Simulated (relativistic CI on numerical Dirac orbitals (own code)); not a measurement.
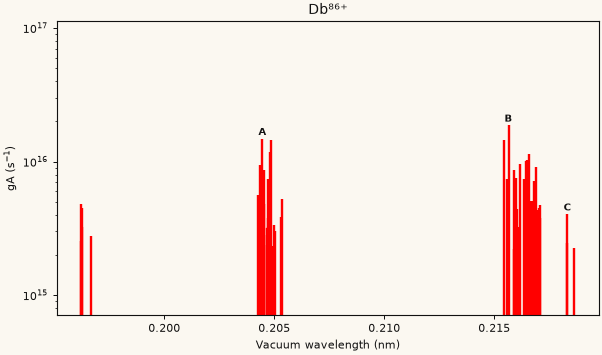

The stronger electric dipole lines (weighted rates gA) for Db⁸⁶⁺. A: 3s² 3p⁵ 3d 4f [(3p₃/₂)³ 3d₃/₂ 4f₅/₂] J = 9/2 → 3s² 3p⁵ 3d² [(3p₃/₂)³ (3d₃/₂)²] J = 7/2, 0.2045 nm, gA = 1.5×10¹⁶ s⁻¹; B: 3s² 3p⁵ 3d 4f [(3p₃/₂)³ 3d₅/₂ 4f₇/₂] J = 11/2 → 3s² 3p⁵ 3d² [(3p₃/₂)³ (3d₅/₂)²] J = 9/2, 0.2156 nm, gA = 1.9×10¹⁶ s⁻¹; C: 3s² 3p⁵ 3d 4f [(3p₃/₂)³ 3d₃/₂ 4f₇/₂] J = 7/2 → 3s² 3p⁵ 3d² [(3p₃/₂)³ 3d₃/₂ 3d₅/₂] J = 5/2, 0.2183 nm, gA = 4.0×10¹⁵ s⁻¹. The strongest, B, lies in the X-ray region.

# Run report: Db⁸⁶⁺, relativistic CI calculation

- system: Db⁸⁶⁺.
- method: Dirac-Coulomb-Breit CI, KLI orbitals optimised for each configuration, model QED (radiative potential, 1s self-energy scaled to tabulated hydrogen-like ionisation energies), no configuration mixing (relativistic CI on numerical Dirac orbitals, in-house)

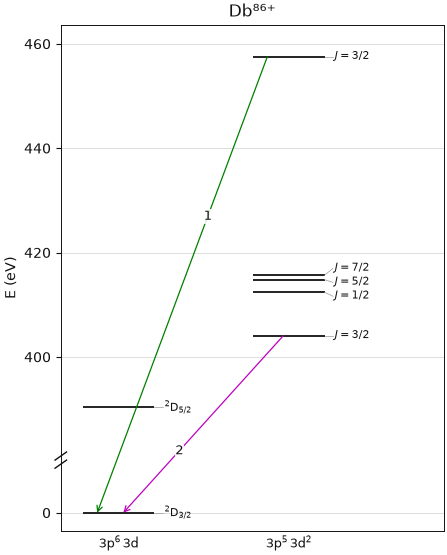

Levels of Db⁸⁶⁺ (dubnium, Z = 105) with 2 numbered transitions. Rates are at computed energies, in the length gauge.

| No. | Upper | Lower | Type | λ (vacuum) | A (s⁻¹) |
| --- | --- | --- | --- | --- | --- |
| 1 | 3p⁵ 3d² [(3p₃/₂)³ (3d₃/₂)²] J = 3/2 | 3p⁶ 3d ²D₃/₂ | E1 | 2.710 nm | 1.4×10¹⁰ |
| 2 | 3p⁵ 3d² [(3p₃/₂)³ (3d₃/₂)²] J = 3/2 | 3p⁶ 3d ²D₃/₂ | E1 | 3.069 nm | 7.7×10⁹ |

Line 1 has the largest rate; it falls in the soft X-ray region.

These pictures come from the run below.

## Input
```
atom Db  Z=105  charge=86  electrons=19
nucleus A=268  rms_radius_fm=5.9599
hamiltonian dirac-coulomb  breit=on  qed=on  c_scale=1
orbitals kli  potential=per-configuration
slater_scale 1
correlation none
mixing off
configurations
  [Ar] 3d
  [Ne] 3s2 3p5 3d2
  [Ne] 3s 3p6 3d2
  [Ar] 4s
  [Ar] 4p
  [Ar] 4d
  [Ne] 3s2 3p5 3d 4s
  [Ar] 4f
  [Ne] 3s2 3p5 3d 4p
  [Ne] 3s2 3p5 3d 4d
  [Ne] 3s2 3p5 3d 4f
  [Ne] 3s 3p6 3d 4s
  [Ar] 5s
  [Ar] 5p
  [Ne] 3s 3p6 3d 4p
  [Ar] 5d
  [Ar] 5f
  [Ar] 5g
  [Ne] 3p6 3d2 4p
  [Ne] 3s 3p6 3d 4d
  [Ne] 3p6 3d3
  [Ne] 3p5 3d4
  [Ne] 3p5 3d3 4s
  [Ne] 3p6 3d2 4s
  [Ne] 3p5 3d2 4s2
  [Ne] 3p6 3d2 4d
  [Ne] 3p5 3d3 4d
  [Ne] 3p5 3d2 4s 4d
end
```

Launched within a batch (the task file carries these settings):
```bash
python <driver script> task.json out
```

The program writes its results to a structured record and prints no log; tables and figures of this report are taken from that record.

## The lowest 30 levels

| Configuration | Level | E (eV) | LS purity (%) | Landé g | Lifetime (s; – stable or not computed) |
| --- | --- | --- | --- | --- | --- |
| 3p⁶ 3d | ²D₃/₂ | 0 | 100 | 0.770 | – |
| 3p⁶ 3d | ²D₅/₂ | 390.3 | 100 | 1.173 | 3.1×10⁻⁹ |
| 3p⁵ 3d² | [(3p₃/₂)³ (3d₃/₂)²] J = 3/2 | 404.0 | 33 | 0.911 | 1.3×10⁻¹⁰ |
| 3p⁵ 3d² | [(3p₃/₂)³ (3d₃/₂)²] J = 1/2 | 412.4 | 74 | 0.186 | 1.7×10⁻¹¹ |
| 3p⁵ 3d² | [(3p₃/₂)³ (3d₃/₂)²] J = 5/2 | 414.8 | 31 | 0.976 | 3.4×10⁻¹¹ |
| 3p⁵ 3d² | [(3p₃/₂)³ (3d₃/₂)²] J = 7/2 | 415.7 | 36 | 0.997 | 3.5×10⁻² |
| 3p⁵ 3d² | [(3p₃/₂)³ (3d₃/₂)²] J = 3/2 | 457.5 | 38 | 1.291 | 7.0×10⁻¹¹ |
| 3p⁵ 3d² | [(3p₃/₂)³ 3d₃/₂ 3d₅/₂] J = 5/2 | 783.9 | 48 | 1.215 | 9.2×10⁻¹⁰ |
| 3p⁵ 3d² | [(3p₃/₂)³ 3d₃/₂ 3d₅/₂] J = 9/2 | 788.1 | 69 | 1.145 | 2.2×10⁻⁹ |
| 3p⁵ 3d² | [(3p₃/₂)³ 3d₃/₂ 3d₅/₂] J = 7/2 | 795.3 | 49 | 1.200 | 3.5×10⁻¹¹ |
| 3p⁵ 3d² | [(3p₃/₂)³ 3d₃/₂ 3d₅/₂] J = 3/2 | 803.1 | 49 | 1.083 | 8.6×10⁻¹² |
| 3p⁵ 3d² | [(3p₃/₂)³ 3d₃/₂ 3d₅/₂] J = 11/2 | 803.9 | 77 | 1.105 | 5.3×10⁻⁶ |
| 3p⁵ 3d² | [(3p₃/₂)³ 3d₃/₂ 3d₅/₂] J = 5/2 | 804.8 | 40 | 1.204 | 2.6×10⁻¹¹ |
| 3p⁵ 3d² | [(3p₃/₂)³ 3d₃/₂ 3d₅/₂] J = 7/2 | 807.8 | 42 | 1.078 | 1.7×10⁻¹⁰ |
| 3p⁵ 3d² | [(3p₃/₂)³ 3d₃/₂ 3d₅/₂] J = 1/2 | 820.4 | 37 | 1.594 | 1.6×10⁻¹⁰ |
| 3p⁵ 3d² | [(3p₃/₂)³ 3d₃/₂ 3d₅/₂] J = 7/2 | 826.2 | 36 | 1.088 | 6.7×10⁻¹¹ |
| 3p⁵ 3d² | [(3p₃/₂)³ 3d₃/₂ 3d₅/₂] J = 5/2 | 829.5 | 51 | 1.240 | 6.2×10⁻¹¹ |
| 3p⁵ 3d² | [(3p₃/₂)³ 3d₃/₂ 3d₅/₂] J = 9/2 | 832.7 | 66 | 1.071 | 9.8×10⁻⁸ |
| 3p⁵ 3d² | [(3p₃/₂)³ 3d₃/₂ 3d₅/₂] J = 3/2 | 836.4 | 39 | 1.454 | 6.5×10⁻¹¹ |
| 3p⁵ 3d² | [(3p₃/₂)³ 3d₃/₂ 3d₅/₂] J = 3/2 | 865.1 | 48 | 0.862 | 1.7×10⁻¹³ |
| 3p⁵ 3d² | [(3p₃/₂)³ 3d₃/₂ 3d₅/₂] J = 5/2 | 872.8 | 80 | 0.875 | 1.5×10⁻¹³ |
| 3p⁵ 3d² | [(3p₃/₂)³ 3d₃/₂ 3d₅/₂] J = 1/2 | 881.3 | 74 | 0.603 | 1.5×10⁻¹³ |
| 3p⁵ 3d² | [(3p₃/₂)³ (3d₅/₂)²] J = 11/2 | 1176 | 77 | 1.204 | 1.6×10⁻⁹ |
| 3p⁵ 3d² | [(3p₃/₂)³ (3d₅/₂)²] J = 5/2 | 1191 | 53 | 1.188 | 9.1×10⁻¹¹ |
| 3p⁵ 3d² | [(3p₃/₂)³ (3d₅/₂)²] J = 9/2 | 1193 | 53 | 1.189 | 1.5×10⁻⁹ |
| 3p⁵ 3d² | [(3p₃/₂)³ (3d₅/₂)²] J = 7/2 | 1200 | 51 | 1.218 | 1.4×10⁻¹² |
| 3p⁵ 3d² | [(3p₃/₂)³ (3d₅/₂)²] J = 1/2 | 1213 | 60 | 1.070 | 1.6×10⁻¹⁰ |
| 3p⁵ 3d² | [(3p₃/₂)³ (3d₅/₂)²] J = 7/2 | 1234 | 48 | 1.165 | 4.6×10⁻¹³ |
| 3p⁵ 3d² | [(3p₃/₂)³ (3d₅/₂)²] J = 3/2 | 1250 | 50 | 1.254 | 4.0×10⁻¹² |
| 3p⁵ 3d² | [(3p₃/₂)³ (3d₅/₂)²] J = 5/2 | 1266 | 59 | 1.149 | 1.3×10⁻¹³ |

## Results in brief

- outcome: converged
- lowest level: 3s² 3p⁶ 3d ²D₃/₂
- first excited level: 3s² 3p⁶ 3d ²D₅/₂, 3,148,002 cm⁻¹
- levels computed: 2719
- SCF iterations: 184
- hardware: 1 thread of AMD EPYC (Zen 5), 128 GiB of memory available, shared host
- wall time: 1.8 s

## Notes

To bear in mind: only a limited list of configurations is included, so lower levels can be missing; only lines among the lowest 400 of 2719 levels are drawn, so those from 3p⁵ 3d⁴ are incomplete.
